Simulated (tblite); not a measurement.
## C2H5BrClSi: polarizability calculation

The run: polarizability calculation of C2H5BrClSi, multiplicity 2, SMILES ClCC[SiH]Br. Method and program: IPEA1-xTB, R-SCC, ALPB solvent water (tblite 0.8.0).

The atoms were displaced at random from an optimised geometry.

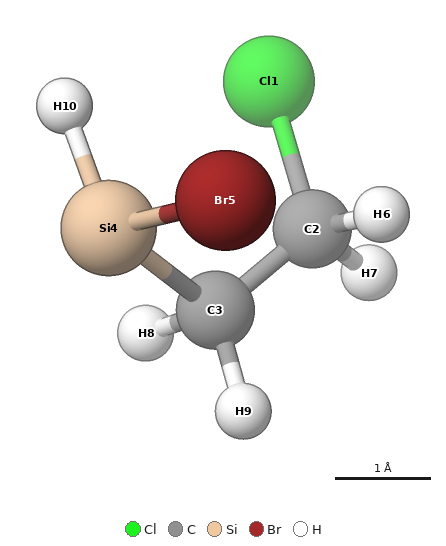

The structure (ball-and-stick view, seen at a tilt; atoms are numbered from 1 in the order of the input). Bond lengths as drawn: Br–Si 2.10 Å, C–C 1.39 Å, C–Cl 1.78 Å, C–H 1.11 to 1.19 Å, C–Si 2.00 Å and H–Si 1.41 Å.

### Input file (job.py)
```python
# IPEA1-xTB finite-field polarizability
import json
import numpy as np
from tblite.interface import Calculator
from tblite.library import ffi

symbols = ["Cl", "C", "C", "Si", "Br", "H", "H", "H", "H", "H"]
numbers = np.array([17, 6, 6, 14, 35, 1, 1, 1, 1, 1])
positions = np.array([
    [1.992449, -0.561584, -0.749671],
    [0.893883, -0.168166, 0.596691],
    [-0.444278, -0.516762, 0.466659],
    [-1.268284, 0.448038, -1.079886],
    [-1.223206, 2.502580, -0.626371],
    [0.998847, 0.890347, 0.898698],
    [1.396902, -0.794228, 1.434026],
    [-0.567996, -1.675162, 0.233220],
    [-1.133216, -0.383291, 1.393017],
    [-0.556087, 0.333842, -2.286634],
]) / 0.52917721  # angstrom to bohr

def dipole(field):
    calc = Calculator("IPEA1-xTB", numbers, positions, charge=0, uhf=1)
    calc.set("verbosity", 0)
    calc.set("accuracy", 0.01)
    calc.set("mixer-damping", 0.05)
    calc.set("temperature", 50 * 3.166811563e-6)  # kelvin to hartree
    calc.add("alpb-solvation", "water")
    calc.add("electric-field", ffi.new("double[3]", list(field)))
    return calc.singlepoint()

F = 0.002  # field step, atomic units
res = dipole([0.0, 0.0, 0.0])
alpha = np.array([(dipole(F * v).get('dipole') - dipole(-F * v).get('dipole')) / (2 * F) for v in np.eye(3)])
print(f"E = {res.get('energy'):.8f} Eh")
print("polarizability tensor (bohr^3)")
for row in alpha:
    print("".join(f"{v:12.4f}" for v in row))
w = np.linalg.eigvalsh((alpha + alpha.T) / 2)
print("principal values", np.round(w, 3), " isotropic %.3f" % w.mean())
out = {k: np.asarray(res.get(k)).tolist() for k in ("energy", "gradient", "charges", "dipole", "orbital-energies", "orbital-occupations")}
out.update(symbols=symbols, positions=(positions * 0.529177210903).tolist(), alpha=alpha.tolist())
json.dump(out, open("results.json", "w"))
```

Run as:
```bash
python job.py
```

### The program's output
```
E = -17.75992535 Eh
polarizability tensor (bohr^3)
    108.0533     -7.5533      1.1649
     -7.5386    119.0533     -2.3292
      1.1555     -2.3340    114.5348
principal values [104.216 113.79  123.636]  isotropic 113.880
```

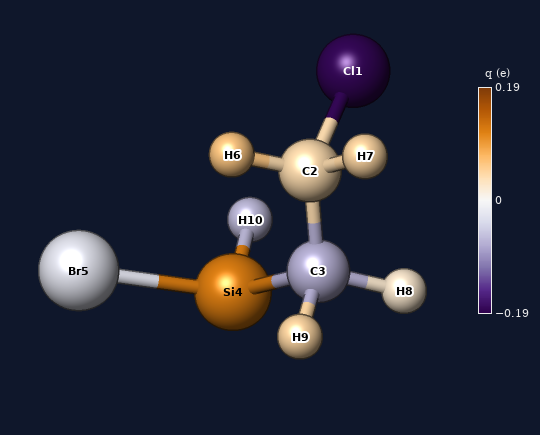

Mulliken charges, as the colour of each atom (ball-and-stick view, seen at a tilt; atoms are numbered from 1 in the order of the input). By element: Cl −0.18, C −0.07 to +0.04, Si +0.12, Br −0.02 and H −0.06 to +0.06 e.

### Key numbers

| quantity | value |
| --- | --- |
| outcome | converged |
| total energy | −17.759925 hartree |
| basis functions | 47 |
| largest force | 8.715 eV/Å |
| dipole moment | 2.97 D |
| hardware | 1 thread of Arm Neoverse V1, 24 GiB of memory available, shared host |
| peak memory | 0.11 GiB |

Settings chosen away from the usual ones: damping; etemp; field; solvent; solvent_model.

Time and hardware: the tblite run behind this (10 atoms in its input) took 0.22 s (wall time) on one thread of Arm Neoverse V1. The machine was shared with other jobs, which can slow a run.
